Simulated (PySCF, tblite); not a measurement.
# C2H4O3, a complex of two parts: NMR shifts, interaction energy, infrared bands, spin-spin couplings and core binding energies, part 2 of 3

tblite 0.8.0 and PySCF 2.14.0. Atoms count from 0, parts from 1.

## (5) Counterpoise and decomposition: wB97M-D3(BJ)/def2-TZVPD

What the job is given:

```
{"job": {"kind": "inter", "xc": "wB97M-D3(BJ)", "basis": "def2-TZVPD", "pairs": false}, "charge": 0, "multiplicity": 1, "parts": [{"atoms": "0-5", "charge": 0, "multiplicity": 1}, {"atoms": "6-8", "charge": 0, "multiplicity": 1}]}
C     -0.502148    -0.190608     0.071922
O      0.740040     0.170664    -0.484127
H     -1.257371     0.464443    -0.380316
H     -0.770130    -1.236388    -0.154850
H     -0.525963    -0.045143     1.165074
H      1.440393    -0.364085    -0.105298
O     -0.309996     1.889949    -2.616050
C      0.823934     1.676173    -2.738487
O      1.956340     1.491054    -2.904656
```

With the program's defaults for keys left out, this is: wB97M-D3(BJ)/def2-TZVPD interaction energy, counterpoise and uncorrected, gas phase.

Log:

```text
part 1, own basis, geometry of the cluster
coarse grid: 20248 points
cycle   1  E = -115.7311191074  dE =  6.806e-02  |g| = 5.650e-01  |ddm| = 1.530e+00
cycle   2  E = -115.7256080473  dE =  5.511e-03  |g| = 6.318e-01  |ddm| = 6.641e-01
cycle   3  E = -115.7900907279  dE = -6.448e-02  |g| = 2.840e-02  |ddm| = 2.819e-01
cycle   4  E = -115.7902483615  dE = -1.576e-04  |g| = 6.698e-03  |ddm| = 3.252e-02
cycle   5  E = -115.7902609970  dE = -1.264e-05  |g| = 1.470e-03  |ddm| = 1.013e-02
cycle   6  E = -115.7902615949  dE = -5.979e-07  |g| = 5.684e-04  |ddm| = 2.218e-03
final grid: 43904 points
cycle   7  E = -115.7902551640  dE = -7.546e-08  |g| = 4.602e-04  |ddm| = 4.199e-03
cycle   8  E = -115.7902551868  dE = -2.278e-08  |g| = 3.425e-04  |ddm| = 7.558e-04
cycle   9  E = -115.7902552122  dE = -2.544e-08  |g| = 1.595e-05  |ddm| = 2.016e-04
cycle  10  E = -115.7902552123  dE = -9.339e-11  |g| = 1.379e-05  |ddm| = 5.301e-05
converged SCF energy = -115.7902552123

part 2, own basis, geometry of the cluster
coarse grid: 15544 points
cycle   1  E = -188.5647565882  dE =  6.314e-01  |g| = 8.904e-01  |ddm| = 1.625e+00
cycle   2  E = -188.5084805987  dE =  5.628e-02  |g| = 1.145e+00  |ddm| = 1.002e+00
cycle   3  E = -188.7155578759  dE = -2.071e-01  |g| = 3.931e-02  |ddm| = 4.980e-01
cycle   4  E = -188.7158412880  dE = -2.834e-04  |g| = 1.232e-02  |ddm| = 4.070e-02
cycle   5  E = -188.7158761894  dE = -3.490e-05  |g| = 2.896e-03  |ddm| = 8.127e-03
cycle   6  E = -188.7158783237  dE = -2.134e-06  |g| = 1.562e-03  |ddm| = 2.904e-03
final grid: 33624 points
cycle   7  E = -188.7158680361  dE =  4.502e-07  |g| = 2.382e-03  |ddm| = 1.860e-03
cycle   8  E = -188.7158666448  dE =  1.391e-06  |g| = 3.757e-03  |ddm| = 2.598e-03
cycle   9  E = -188.7158689848  dE = -2.340e-06  |g| = 4.227e-05  |ddm| = 1.590e-03
cycle  10  E = -188.7158689854  dE = -5.742e-10  |g| = 2.955e-05  |ddm| = 5.651e-05
converged SCF energy = -188.7158689854

part 1, own basis, relaxed alone
coarse grid: 20248 points
cycle   1  E = -115.7313918947  dE =  7.120e-02  |g| = 5.636e-01  |ddm| = 1.531e+00
cycle   2  E = -115.7261895051  dE =  5.202e-03  |g| = 6.291e-01  |ddm| = 6.639e-01
cycle   3  E = -115.7900702847  dE = -6.388e-02  |g| = 2.852e-02  |ddm| = 2.810e-01
cycle   4  E = -115.7902284973  dE = -1.582e-04  |g| = 6.696e-03  |ddm| = 3.254e-02
cycle   5  E = -115.7902411086  dE = -1.261e-05  |g| = 1.490e-03  |ddm| = 1.019e-02
cycle   6  E = -115.7902417142  dE = -6.056e-07  |g| = 5.701e-04  |ddm| = 2.216e-03
final grid: 43904 points
cycle   7  E = -115.7902249876  dE = -7.140e-08  |g| = 4.654e-04  |ddm| = 2.341e-03
cycle   8  E = -115.7902250106  dE = -2.302e-08  |g| = 3.465e-04  |ddm| = 5.832e-04
cycle   9  E = -115.7902250367  dE = -2.607e-08  |g| = 1.533e-05  |ddm| = 2.046e-04
cycle  10  E = -115.7902250368  dE = -9.044e-11  |g| = 1.328e-05  |ddm| = 4.519e-05
converged SCF energy = -115.7902250368

part 2, own basis, relaxed alone
coarse grid: 15544 points
cycle   1  E = -188.5651255244  dE =  6.317e-01  |g| = 8.901e-01  |ddm| = 1.626e+00
cycle   2  E = -188.5091348597  dE =  5.599e-02  |g| = 1.144e+00  |ddm| = 1.002e+00
cycle   3  E = -188.7157517513  dE = -2.066e-01  |g| = 3.926e-02  |ddm| = 4.979e-01
cycle   4  E = -188.7160344213  dE = -2.827e-04  |g| = 1.227e-02  |ddm| = 4.081e-02
cycle   5  E = -188.7160692908  dE = -3.487e-05  |g| = 2.647e-03  |ddm| = 8.068e-03
cycle   6  E = -188.7160715666  dE = -2.276e-06  |g| = 4.306e-04  |ddm| = 2.751e-03
final grid: 33624 points
cycle   7  E = -188.7160592179  dE = -9.983e-08  |g| = 1.918e-04  |ddm| = 8.040e-04
cycle   8  E = -188.7160592276  dE = -9.672e-09  |g| = 1.434e-04  |ddm| = 1.922e-04
cycle   9  E = -188.7160592306  dE = -3.016e-09  |g| = 4.012e-05  |ddm| = 8.068e-05
cycle  10  E = -188.7160592311  dE = -5.017e-10  |g| = 1.831e-05  |ddm| = 3.476e-05
converged SCF energy = -188.7160592311

cluster
final grid: 77528 points
cycle   1  E = -304.5096604498  dE = -1.756e-03  |g| = 1.928e-02  |ddm| = 4.071e-01
cycle   2  E = -304.5097828093  dE = -1.224e-04  |g| = 1.459e-02  |ddm| = 6.131e-02
cycle   3  E = -304.5098213054  dE = -3.850e-05  |g| = 5.181e-03  |ddm| = 1.058e-02
cycle   4  E = -304.5098286227  dE = -7.317e-06  |g| = 1.409e-03  |ddm| = 7.408e-03
cycle   5  E = -304.5098291476  dE = -5.249e-07  |g| = 8.280e-04  |ddm| = 2.117e-03
cycle   6  E = -304.5098292693  dE = -1.216e-07  |g| = 1.332e-04  |ddm| = 5.014e-04
cycle   7  E = -304.5098292754  dE = -6.161e-09  |g| = 3.771e-05  |ddm| = 3.413e-04
cycle   8  E = -304.5098292760  dE = -5.434e-10  |g| = 1.192e-05  |ddm| = 9.305e-05
converged SCF energy = -304.5098292760

part 1 in the basis of the cluster
final grid: 77528 points
cycle   1  E = -115.7903231036  dE = -6.910e-05  |g| = 1.641e-03  |ddm| = 3.595e-01
cycle   2  E = -115.7903247280  dE = -1.624e-06  |g| = 3.025e-04  |ddm| = 4.717e-02
cycle   3  E = -115.7903247901  dE = -6.207e-08  |g| = 1.405e-04  |ddm| = 8.088e-03
cycle   4  E = -115.7903247934  dE = -3.370e-09  |g| = 3.203e-05  |ddm| = 2.563e-04
cycle   5  E = -115.7903247938  dE = -3.135e-10  |g| = 5.383e-06  |ddm| = 2.117e-04
converged SCF energy = -115.7903247938

part 2 in the basis of the cluster
final grid: 77528 points
cycle   1  E = -188.7159004771  dE = -3.135e-05  |g| = 9.399e-04  |ddm| = 1.683e-01
cycle   2  E = -188.7159008748  dE = -3.976e-07  |g| = 1.316e-04  |ddm| = 1.823e-02
cycle   3  E = -188.7159008838  dE = -9.001e-09  |g| = 4.589e-05  |ddm| = 2.559e-03
cycle   4  E = -188.7159008841  dE = -3.163e-10  |g| = 1.739e-05  |ddm| = 7.347e-05
converged SCF energy = -188.7159008841

Interaction energy (kcal/mol)
  counterpoise       -3.445
  uncorrected        -3.509
  dispersion part    -1.183
  deformation         0.102
  binding            -3.343

Decomposition of the uncorrected value (kcal/mol)
  electrostatic      -5.365
  Pauli               4.247
  orbital            -1.208
  dispersion         -1.183

Charge of each part in the cluster: 0.008 -0.008
```

Wall time 43 s (1 thread of Arm Neoverse V2, shared host); peak memory 0.63 GiB.

Contacts at this geometry (a selection, picked against the atoms' radii; other short pairs can be missing):

| atoms | distance (Å) | kind (by distance and angle) | angle (°) |
| --- | --- | --- | --- |
| O1···C7 | 2.71 | inside the van der Waals sum | – |

The decomposition goes in steps from the parts' own densities: electrostatics between them unchanged, then the rise on making their orbitals orthogonal (called Pauli here; it holds the exchange-correlation between the parts too, so it can be small or negative at long range), then orbital relaxation, then the dispersion term. Charges of the parts share the cluster's density out in proportion to the parts' own densities.

The SCF energies in the log hold no dispersion term; the tabulated energies do.

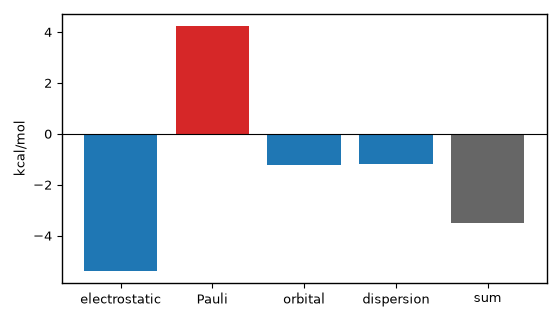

The terms of the uncorrected interaction energy.

The parts:

| part | SMILES | deformation (kcal/mol) | HOMO alone (eV) | charge in the cluster (e) |
| --- | --- | --- | --- | --- |
| 1 | CO | -0.02 | -10.52 | 0.008 |
| 2 | O=C=O | 0.12 | -13.16 | -0.008 |

A deformation below zero shows that the part was relaxed at another level.

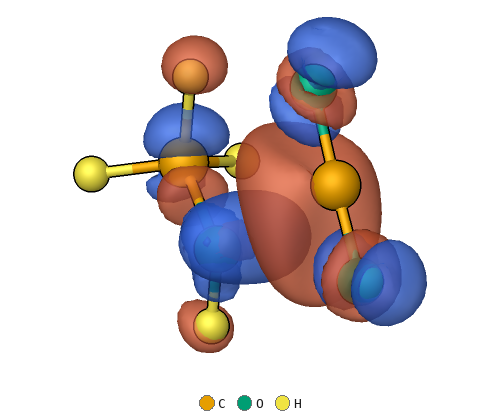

Density of the cluster less that of its parts, at ±0.004 e/Å³ (gain blue, loss red).

## (6) Interaction energy: PBE0-D3(BJ)/def2-TZVPD

What the job is given:

```
{"job": {"kind": "inter", "xc": "PBE0", "basis": "def2-TZVPD", "disp": "d3bj"}, "charge": 0, "multiplicity": 1, "parts": [{"atoms": "0-5", "charge": 0, "multiplicity": 1}, {"atoms": "6-8", "charge": 0, "multiplicity": 1}]}
C     -0.502148    -0.190608     0.071922
O      0.740040     0.170664    -0.484127
H     -1.257371     0.464443    -0.380316
H     -0.770130    -1.236388    -0.154850
H     -0.525963    -0.045143     1.165074
H      1.440393    -0.364085    -0.105298
O     -0.309996     1.889949    -2.616050
C      0.823934     1.676173    -2.738487
O      1.956340     1.491054    -2.904656
```

Level: PBE0-D3(BJ)/def2-TZVPD interaction energy, counterpoise and uncorrected, gas phase.

Log:

```text
part 1, own basis, geometry of the cluster
coarse grid: 4656 points
cycle   1  E = -115.5792411370  dE =  5.954e-02  |g| = 5.876e-01  |ddm| = 1.553e+00
cycle   2  E = -115.4904643133  dE =  8.878e-02  |g| = 9.177e-01  |ddm| = 8.398e-01
cycle   3  E = -115.6420451318  dE = -1.516e-01  |g| = 4.553e-02  |ddm| = 4.752e-01
cycle   4  E = -115.6423741985  dE = -3.291e-04  |g| = 1.819e-02  |ddm| = 3.339e-02
cycle   5  E = -115.6424451933  dE = -7.099e-05  |g| = 4.948e-03  |ddm| = 1.217e-02
cycle   6  E = -115.6424504295  dE = -5.236e-06  |g| = 3.211e-04  |ddm| = 3.557e-03
final grid: 43904 points
cycle   7  E = -115.6393205308  dE = -2.435e-05  |g| = 7.077e-03  |ddm| = 7.075e-02
cycle   8  E = -115.6393130803  dE =  7.451e-06  |g| = 9.584e-03  |ddm| = 7.815e-03
cycle   9  E = -115.6393296838  dE = -1.660e-05  |g| = 8.605e-04  |ddm| = 4.414e-03
cycle  10  E = -115.6393298238  dE = -1.401e-07  |g| = 1.489e-04  |ddm| = 5.603e-04
cycle  11  E = -115.6393298286  dE = -4.801e-09  |g| = 1.597e-05  |ddm| = 9.222e-05
cycle  12  E = -115.6393298287  dE = -4.746e-11  |g| = 2.315e-06  |ddm| = 1.577e-05
converged SCF energy = -115.6393298287

part 2, own basis, geometry of the cluster
coarse grid: 3264 points
cycle   1  E = -188.3413752727  dE =  6.361e-01  |g| = 8.430e-01  |ddm| = 1.641e+00
cycle   2  E = -188.1001377673  dE =  2.412e-01  |g| = 1.476e+00  |ddm| = 1.072e+00
cycle   3  E = -188.4667564199  dE = -3.666e-01  |g| = 2.706e-02  |ddm| = 6.459e-01
cycle   4  E = -188.4668557679  dE = -9.935e-05  |g| = 1.148e-02  |ddm| = 2.897e-02
cycle   5  E = -188.4668784013  dE = -2.263e-05  |g| = 4.295e-03  |ddm| = 7.969e-03
cycle   6  E = -188.4668796981  dE = -1.297e-06  |g| = 3.279e-03  |ddm| = 3.243e-03
cycle   7  E = -188.4668816291  dE = -1.931e-06  |g| = 1.780e-04  |ddm| = 1.523e-03
final grid: 33624 points
cycle   8  E = -188.4670375848  dE = -4.363e-06  |g| = 9.874e-03  |ddm| = 3.616e-02
cycle   9  E = -188.4670091981  dE =  2.839e-05  |g| = 1.637e-02  |ddm| = 1.030e-02
cycle  10  E = -188.4670528794  dE = -4.368e-05  |g| = 4.190e-04  |ddm| = 6.852e-03
cycle  11  E = -188.4670529094  dE = -3.001e-08  |g| = 1.534e-04  |ddm| = 3.082e-04
cycle  12  E = -188.4670529113  dE = -1.874e-09  |g| = 1.148e-04  |ddm| = 1.151e-04
cycle  13  E = -188.4670529137  dE = -2.395e-09  |g| = 2.238e-06  |ddm| = 5.260e-05
cycle  14  E = -188.4670529137  dE = -2.132e-12  |g| = 4.079e-07  |ddm| = 2.259e-06
converged SCF energy = -188.4670529137

part 1, own basis, relaxed alone
coarse grid: 4656 points
cycle   1  E = -115.5793670996  dE =  6.211e-02  |g| = 5.865e-01  |ddm| = 1.557e+00
cycle   2  E = -115.4914576938  dE =  8.791e-02  |g| = 9.144e-01  |ddm| = 8.422e-01
cycle   3  E = -115.6419369477  dE = -1.505e-01  |g| = 4.541e-02  |ddm| = 4.748e-01
cycle   4  E = -115.6422645716  dE = -3.276e-04  |g| = 1.802e-02  |ddm| = 3.324e-02
cycle   5  E = -115.6423340052  dE = -6.943e-05  |g| = 4.967e-03  |ddm| = 1.212e-02
cycle   6  E = -115.6423392865  dE = -5.281e-06  |g| = 3.238e-04  |ddm| = 3.597e-03
final grid: 43904 points
cycle   7  E = -115.6393353203  dE = -2.428e-05  |g| = 6.955e-03  |ddm| = 5.867e-02
cycle   8  E = -115.6393283809  dE =  6.939e-06  |g| = 9.336e-03  |ddm| = 7.588e-03
cycle   9  E = -115.6393442325  dE = -1.585e-05  |g| = 8.579e-04  |ddm| = 4.320e-03
cycle  10  E = -115.6393443704  dE = -1.379e-07  |g| = 1.519e-04  |ddm| = 5.555e-04
cycle  11  E = -115.6393443754  dE = -4.912e-09  |g| = 1.662e-05  |ddm| = 9.272e-05
cycle  12  E = -115.6393443754  dE = -4.891e-11  |g| = 2.440e-06  |ddm| = 1.567e-05
converged SCF energy = -115.6393443754

part 2, own basis, relaxed alone
coarse grid: 3264 points
cycle   1  E = -188.3416511509  dE =  6.362e-01  |g| = 8.423e-01  |ddm| = 1.642e+00
cycle   2  E = -188.1014343298  dE =  2.402e-01  |g| = 1.474e+00  |ddm| = 1.073e+00
cycle   3  E = -188.4667649719  dE = -3.653e-01  |g| = 2.695e-02  |ddm| = 6.462e-01
cycle   4  E = -188.4668649733  dE = -1.000e-04  |g| = 1.108e-02  |ddm| = 2.900e-02
cycle   5  E = -188.4668887020  dE = -2.373e-05  |g| = 1.800e-03  |ddm| = 7.476e-03
cycle   6  E = -188.4668891713  dE = -4.694e-07  |g| = 2.124e-04  |ddm| = 1.166e-03
final grid: 33624 points
cycle   7  E = -188.4672293633  dE = -4.517e-06  |g| = 1.023e-02  |ddm| = 3.492e-02
cycle   8  E = -188.4671987728  dE =  3.059e-05  |g| = 1.699e-02  |ddm| = 1.059e-02
cycle   9  E = -188.4672458428  dE = -4.707e-05  |g| = 3.896e-04  |ddm| = 7.111e-03
cycle  10  E = -188.4672458719  dE = -2.916e-08  |g| = 6.189e-05  |ddm| = 2.838e-04
cycle  11  E = -188.4672458725  dE = -5.641e-10  |g| = 2.994e-05  |ddm| = 4.228e-05
converged SCF energy = -188.4672458725

cluster
final grid: 77528 points
cycle   1  E = -304.1101606548  dE = -1.944e-03  |g| = 2.320e-02  |ddm| = 3.919e-01
cycle   2  E = -304.1100794270  dE =  8.123e-05  |g| = 3.361e-02  |ddm| = 3.865e-02
cycle   3  E = -304.1102730882  dE = -1.937e-04  |g| = 5.340e-03  |ddm| = 1.704e-02
cycle   4  E = -304.1102767611  dE = -3.673e-06  |g| = 2.513e-03  |ddm| = 3.500e-03
cycle   5  E = -304.1102777389  dE = -9.778e-07  |g| = 1.042e-03  |ddm| = 1.625e-03
cycle   6  E = -304.1102779377  dE = -1.988e-07  |g| = 1.276e-04  |ddm| = 7.037e-04
cycle   7  E = -304.1102779410  dE = -3.286e-09  |g| = 3.156e-05  |ddm| = 1.053e-04
cycle   8  E = -304.1102779412  dE = -2.138e-10  |g| = 7.896e-06  |ddm| = 2.277e-05
converged SCF energy = -304.1102779412

part 1 in the basis of the cluster
final grid: 77528 points
cycle   1  E = -115.6393875598  dE = -5.882e-05  |g| = 5.467e-04  |ddm| = 3.216e-01
cycle   2  E = -115.6393877071  dE = -1.474e-07  |g| = 2.086e-04  |ddm| = 1.313e-02
cycle   3  E = -115.6393877070  dE =  1.823e-10  |g| = 2.215e-04  |ddm| = 6.460e-04
cycle   4  E = -115.6393877152  dE = -8.199e-09  |g| = 1.991e-05  |ddm| = 1.887e-04
cycle   5  E = -115.6393877152  dE = -7.759e-11  |g| = 3.520e-06  |ddm| = 1.746e-05
converged SCF energy = -115.6393877152

part 2 in the basis of the cluster
final grid: 77528 points
cycle   1  E = -188.4670863786  dE = -3.325e-05  |g| = 3.295e-04  |ddm| = 1.672e-01
cycle   2  E = -188.4670864256  dE = -4.695e-08  |g| = 5.275e-05  |ddm| = 5.984e-03
cycle   3  E = -188.4670864250  dE =  5.776e-10  |g| = 8.376e-05  |ddm| = 2.736e-04
cycle   4  E = -188.4670864261  dE = -1.132e-09  |g| = 7.951e-06  |ddm| = 3.768e-05
cycle   5  E = -188.4670864261  dE = -6.139e-12  |g| = 5.215e-06  |ddm| = 5.896e-06
converged SCF energy = -188.4670864261

Interaction energy (kcal/mol)
  counterpoise       -3.295
  uncorrected        -3.353
  dispersion part    -0.909
  deformation         0.130
  binding            -3.165

Decomposition of the uncorrected value (kcal/mol)
  electrostatic      -5.015
  Pauli               3.864
  orbital            -1.294
  dispersion         -0.909

Charge of each part in the cluster: 0.009 -0.009
```

Wall time 20 s (1 thread of Arm Neoverse V2, shared host); peak memory 0.63 GiB.

In short: -3.30 kcal/mol with counterpoise, basis-set superposition error 0.06.

## (7) Infrared spectrum: PBE0-D3(BJ)/def2-SVPD

What the job is given:

```
{"job": {"kind": "irdft", "xc": "PBE0", "basis": "def2-SVPD", "disp": "d3bj", "grid": 2}, "charge": 0, "multiplicity": 1, "parts": [{"atoms": "0-5", "charge": 0, "multiplicity": 1}, {"atoms": "6-8", "charge": 0, "multiplicity": 1}]}
C     -0.502148    -0.190608     0.071922
O      0.740040     0.170664    -0.484127
H     -1.257371     0.464443    -0.380316
H     -0.770130    -1.236388    -0.154850
H     -0.525963    -0.045143     1.165074
H      1.440393    -0.364085    -0.105298
O     -0.309996     1.889949    -2.616050
C      0.823934     1.676173    -2.738487
O      1.956340     1.491054    -2.904656
```

Method: PBE0-D3(BJ)/def2-SVPD harmonic vibrations by differences of gradients, gas phase.

Log:

```text
coarse grid: 7912 points
cycle   1  E = -303.5514786723  dE =  6.640e-01  |g| = 9.455e-01  |ddm| = 3.481e+00
cycle   2  E = -303.2806386157  dE =  2.708e-01  |g| = 1.560e+00  |ddm| = 1.859e+00
cycle   3  E = -303.7190976138  dE = -4.385e-01  |g| = 5.185e-02  |ddm| = 1.222e+00
cycle   4  E = -303.7193816817  dE = -2.841e-04  |g| = 3.812e-02  |ddm| = 6.778e-02
cycle   5  E = -303.7196454790  dE = -2.638e-04  |g| = 7.810e-03  |ddm| = 3.030e-02
cycle   6  E = -303.7196557142  dE = -1.024e-05  |g| = 2.701e-03  |ddm| = 7.004e-03
cycle   7  E = -303.7196569363  dE = -1.222e-06  |g| = 1.268e-03  |ddm| = 2.804e-03
final grid: 77528 points
cycle   8  E = -303.7789595514  dE = -7.858e-06  |g| = 1.232e-02  |ddm| = 5.175e-02
cycle   9  E = -303.7789159340  dE =  4.362e-05  |g| = 1.989e-02  |ddm| = 2.366e-02
cycle  10  E = -303.7789866144  dE = -7.068e-05  |g| = 2.206e-03  |ddm| = 1.486e-02
cycle  11  E = -303.7789875437  dE = -9.293e-07  |g| = 5.141e-04  |ddm| = 1.872e-03
cycle  12  E = -303.7789875940  dE = -5.028e-08  |g| = 1.149e-04  |ddm| = 4.669e-04
cycle  13  E = -303.7789875963  dE = -2.332e-09  |g| = 4.226e-05  |ddm| = 1.142e-04
cycle  14  E = -303.7789875966  dE = -3.104e-10  |g| = 1.171e-05  |ddm| = 3.552e-05
converged SCF energy = -303.7789875966

mode    cm-1     km/mol
  1      32.2      5.85
  2      68.4      2.00
  3      82.2     10.80
  4     103.9      1.30
  5     156.2      0.97
  6     316.3    112.20
  7     662.0     66.28
  8     687.7     30.42
  9    1067.4     63.25
 10    1116.4     61.26
 11    1175.0      0.47
 12    1348.2     21.07
 13    1410.1      0.81
 14    1451.6      1.38
 15    1470.7      4.17
 16    1482.9      6.04
 17    2498.4    665.74
 18    3018.6     62.03
 19    3090.8     39.56
 20    3156.8     12.12
 21    3923.2     50.94
```

It took 6.2 min on 1 thread of Arm Neoverse V2, shared host; peak memory 0.66 GiB.

The strongest bands and the atoms that carry them:

| cm⁻¹ | km/mol | atoms |
| --- | --- | --- |
| 316 | 112.2 | H5 79 % |
| 662 | 66.3 | C7 71 %, O6 14 %, O8 14 % |
| 1067 | 63.2 | H5 39 %, H2 28 %, H4 10 % |
| 1116 | 61.3 | C0 46 %, O1 42 % |
| 2498 | 665.7 | C7 73 %, O8 14 %, O6 13 % |
| 3019 | 62.0 | H3 44 %, H4 42 %, H2 11 % |

Strongest bands of the parts alone (cm⁻¹, km/mol): part 1: 297 (114), 1064 (69), 3010 (64); part 2: 685 (33), 685 (33), 2501 (717).

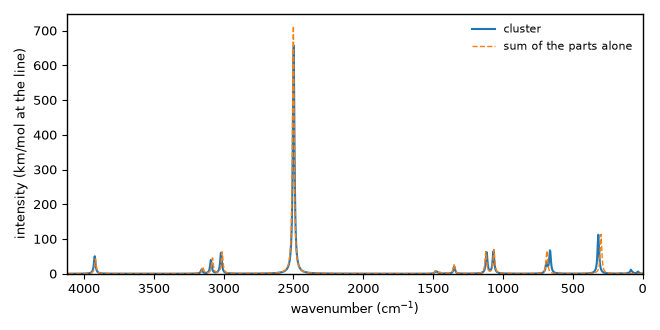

Infrared spectrum, unscaled, lines 14 cm⁻¹ wide, with the parts alone dashed.

On forming the cluster at 298.15 K and 1 atm (harmonic, kcal/mol): zero-point energy +0.68, all enthalpy terms beyond the electronic energy +0.98, −TΔS +7.20.

(Part 2 of 3 ends here.)
